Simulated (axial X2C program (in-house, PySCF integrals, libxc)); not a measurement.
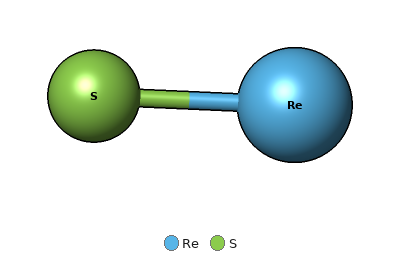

Figure 1. The molecule at the reference distance of 2.122 Å.

## ReS: relativistic diatomic calculation

System: ReS, single determinant with Ω = 5/2.
Method: BHandHLYP, two-component X2C with atomic mean-field Coulomb and Gaunt terms, Re dyall-cv3z, S dyall-av3z (cores contracted) (axial X2C program (in-house, PySCF integrals, libxc)).

What the run reported:

- outcome: not converged in a step after the SCF shown
- hardware: 1 thread of Arm Neoverse V2, 24 GiB of memory available, shared host
- wall time: 17 s
- peak memory: 0.89 GiB

What went wrong:

The SCF whose log is shown converged, but a later step did not. The run therefore gave no full result.

The input:
```
{"zs": [75, 16], "q": 0, "bas": ["dyall-cv3z", "dyall-av3z"], "levels": ["PBE0", "HF", "BHandHLYP"], "cc": true, "r0": 2.13, "thr": -2.0, "nmax": 90, "npts": 10, "nst": 2, "ntry": 6}
```

The line is the task of a batch: nuclear charges, charge, bases, the levels to run, a first guess of the distance and further settings. This report covers BHandHLYP with spin-orbit coupling. The log is that of the reference distance 2.122 Å.

Launched within a batch (the task file carries these settings):
```bash
python <driver script> task.json out
```

Log:
```
two-component X2C + atomic mean field  BHandHLYP
basis functions 247  fitting functions 1209  grid points 5079
iter        total energy     max residual
   1     -17092.135164283     3.73e-01
   2     -17092.139809424     8.63e-03
   3     -17092.140013060     8.34e-02
   4     -17092.140621052     1.27e-02
   5     -17092.140697638     2.17e-02
   6     -17092.140899187     9.54e-03
   7     -17092.141085625     2.93e-03
   8     -17092.141142487     2.35e-03
   9     -17092.141159189     1.34e-03
  10     -17092.141162276     1.34e-04
  11     -17092.141162737     1.77e-04
  12     -17092.141162840     4.98e-05
  13     -17092.141162851     7.36e-06
  14     -17092.141162853     8.68e-06
converged
one-electron -24032.17967763  Coulomb 7017.93472903  exact exchange -178.25039579  xc functional -184.14655123  nuclear repulsion 299.25195716  atomic mean-field constant -14.75122441
```

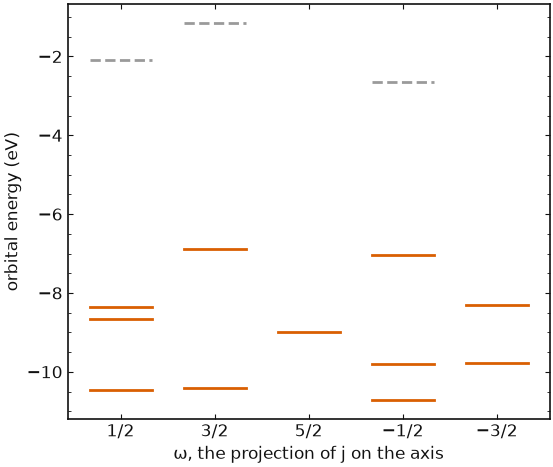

Figure 2. Orbital energies near the frontier at 2.12 Å, filled (solid) and empty (dashed). The highest filled spinor (3/2; 49 % S p, 30 % Re d) lies at −6.88 eV, the lowest empty one (−1/2; 52 % Re s, 16 % Re d) at −2.65 eV.
